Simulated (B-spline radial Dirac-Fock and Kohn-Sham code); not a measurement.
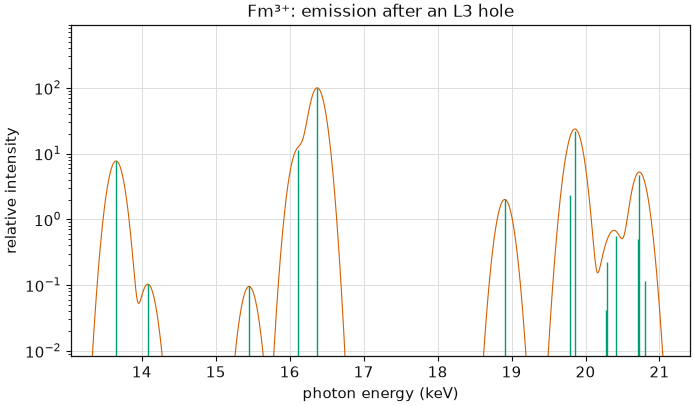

X-ray emission lines that fill an L3 (2p3/2) hole, broadened by a Gaussian of 200 eV full width, as by a silicon detector, on a logarithmic intensity axis. Multiplet splitting by the open shell is left out. Species: Fm³⁺, configuration [Rn] 5f11, inside a Watson sphere of charge −3 and radius 2.2 Å that stands in for a crystal. The calculation used independent-particle rates on relativistic LDA orbitals of the hole state (multipoles to L = 3), energies from Dirac–Fock ΔSCF (a B-spline radial code).

Question: Which line is the strongest, where is it and what share of the photons does it carry?

Answer: L3-M5 (Lα1) at 16.372 keV, 65.9 % of the radiative decays.

Question: What are the natural width, lifetime and fluorescence yield of the L3 hole?

Answer: Width 10.3 eV, lifetime 0.0638 fs, fluorescence yield 0.511.
